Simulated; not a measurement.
System: (AlAs)1(GaAs)2 [001] superlattice, started as zinc blende, space group I-4m2.

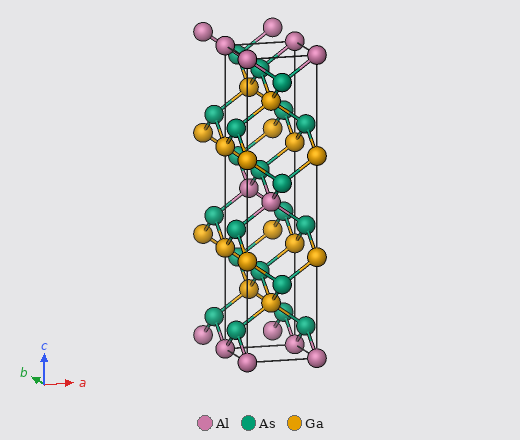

The structure (aluminium pink, arsenic teal, gallium orange). 1×2×1 conventional cells are drawn. Some periodic images of atoms are drawn too.

```xyz
6
Lattice="2.8076 2.8076 0.0000 -2.8076 2.8076 0.0000 2.8076 0.0000 8.4110" Properties=species:S:1:pos:R:3 pbc="T T T"
Al    0.0000    0.0000    0.0000
As    1.4038    1.4038    1.4061
As    1.4038    4.2113    4.2055
As    1.4038    1.4038    7.0049
Ga    0.0000    2.8076    2.8085
Ga    2.8076    2.8076    5.6024
```

Computed with an electronic-structure code: DFT LDA, scalar-relativistic, plane waves, PAW. Settings: cutoff 420 eV, 8×8×8 k-mesh, fixed occupations. With the field response the log warns that the k mesh is coarse for the force constants too, so the frequencies may not be converged. The starting cell was built on a prototype and not taken from a measurement, so the phase need not exist.

Q: What does the calculation give for the Born charge (rows field, columns displacement)?

Neutrality makes the Born charges add up to zero. The most electronegative element, As, alone carries negative charge. Symmetry leaves 4 kinds of site among the 6 atoms, and equivalent atoms share their principal values. Mean Born charge (rows field, columns displacement): Al1 2.06, As2 -2.16, As3 -1.95, Ga5 2.10 e.

Born charge (rows field, columns displacement) (e), principal values of the symmetric part by kind of site:

```
atom  atoms with these values    low  middle   high   mean
 Al1                        1   1.98    1.98   2.23   2.06
 As2                        2  -2.23   -2.15  -2.09  -2.16
 As3                        1  -2.00   -2.00  -1.87  -1.95
 Ga5                        2   2.05    2.10   2.15   2.10
```

In full for As3:

```
-2.00  0.00  0.00
 0.00 -2.00  0.00
 0.00  0.00 -1.87
```

Run time: 51 min on 4 threads of Arm Neoverse V1, shared host (DFPT phonons and Raman tensors, LDA, AlGa2As3, 6 atoms, k-mesh 8×8×8, cutoff 420 eV).

[Logs are printed without paths, hosts, clocks, repeated set-up lines and the standing remarks that a program may print on its own settings, such as how far it seeks lower states.]

[Hosts, paths, dates, database ids (printed as entryN), source tags and the programs' standing remarks are cut or masked in the printed files.]
